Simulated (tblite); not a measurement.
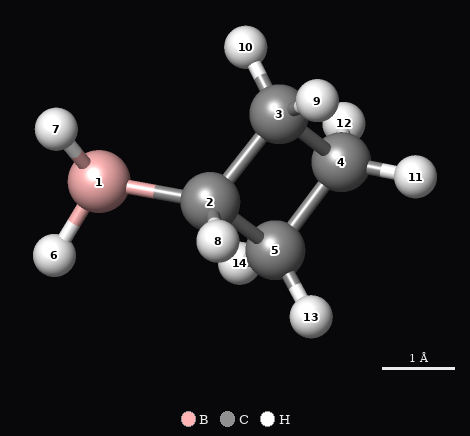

**Figure 1.** The structure (ball-and-stick view, seen at a tilt; atoms are numbered from 1 in the order of the input). Bond lengths as drawn: B–C 1.63 Å, B–H 1.23 Å, C–C 1.53 to 1.55 Å and C–H 1.09 to 1.11 Å.

**C$_{4}$H$_{9}$B (charge −1): dissociation calculation**

- system: C$_{4}$H$_{9}$B, charge −1, multiplicity 2
- method: IPEA1-xTB, U-SCC (tblite 0.8.0)

The geometry comes from this level: GFN2-xTB.

The input (calc.py):
```python
import json
import numpy as np
from tblite.interface import Calculator
from tblite.interface import symbols_to_numbers

geometry = """
B     -1.068440     0.608990     1.590130
C     -0.580620    -0.287860     0.315940
C      0.915160    -0.707870     0.285630
C      1.110190     0.068210    -1.021490
C     -0.369970     0.466250    -1.024530
H     -2.161650     1.152330     1.409150
H     -1.000630     0.000410     2.661390
H     -1.209610    -1.185560     0.131260
H      1.112780    -1.782860     0.196360
H      1.500100    -0.321890     1.122910
H      1.418950    -0.546160    -1.875360
H      1.804520     0.910420    -0.947530
H     -0.929820     0.083200    -1.886010
H     -0.540960     1.542390    -0.957850
"""
lines = [l.split() for l in geometry.strip().splitlines()]
symbols = [l[0] for l in lines]
numbers = np.array(symbols_to_numbers(symbols))
positions = np.array([l[1:4] for l in lines], float) / 0.52917721

def run(atoms, charge, uhf):
    tb = Calculator("IPEA1-xTB", numbers[atoms], positions[atoms], charge=charge, uhf=uhf)
    tb.set("verbosity", 0)
    tb.add("spin-polarization", 1.0)
    return tb.singlepoint()

res = run(list(range(len(numbers))), -1, 1)
a, b = [0, 1, 2, 3, 4, 6, 7, 8, 9, 10, 11, 12, 13], [5]  # atoms on either side of the bond
channels = [[-1, 0, 0, 1], [0, 1, -1, 0], [1, 0, -2, 1]]  # charge and unpaired electrons of a, then of b
print(f"whole molecule: E = {res.get('energy'):.8f} Eh")
print("fragment a:", " ".join(symbols[i] for i in a), "  fragment b:", " ".join(symbols[i] for i in b))
de = []
for qa, na, qb, nb in channels:
    ea, eb = run(a, qa, na).get("energy"), run(b, qb, nb).get("energy")
    de.append(float(ea + eb - res.get("energy")))
    print(f"a({qa:+d}, {na}) + b({qb:+d}, {nb}): E(a) = {ea:.6f}, E(b) = {eb:.6f} Eh, snapping energy {de[-1] * 627.5095:.3f} kcal/mol")
out = {k: np.asarray(res.get(k)).tolist() for k in ("energy", "gradient", "charges", "dipole", "orbital-energies", "orbital-occupations")}
out.update(symbols=symbols, positions=(positions * 0.529177210903).tolist(), snap=de)
json.dump(out, open("results.json", "w"))
```

Hardware: 1 thread of Intel Xeon @ 2.50GHz (Skylake/Cascade Lake), 189 GiB of memory available, shared host.

Launch command:
```bash
python calc.py
```

Log:
```
whole molecule: E = -16.48725764 Eh
fragment a: B C C C C H H H H H H H H   fragment b: H
a(-1, 0) + b(+0, 1): E(a) = -15.819635, E(b) = -0.422487 Eh, snapping energy 153.825 kcal/mol
a(+0, 1) + b(-1, 0): E(a) = -15.584637, E(b) = -0.620929 Eh, snapping energy 176.764 kcal/mol
a(+1, 0) + b(-2, 1): E(a) = -15.106916, E(b) = -0.530316 Eh, snapping energy 533.399 kcal/mol
```

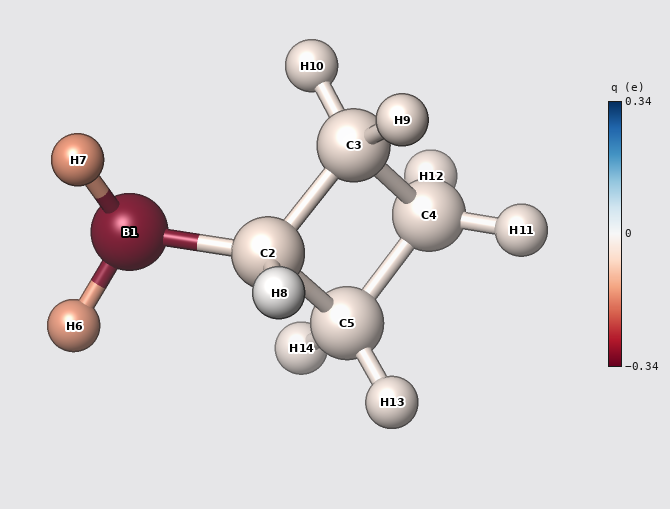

**Figure 2.** Mulliken charges, as the colour of each atom (ball-and-stick view, seen at a tilt; atoms are numbered from 1 in the order of the input). By element: B −0.32, C −0.04 and H −0.15 to 0.00 e.

Results in brief:

```csv
quantity,value
outcome,converged
total energy,−16.487258 hartree
basis functions,43
largest force,1.039 eV/Å
wall time,0.55 s
peak memory,0.067 GiB
```
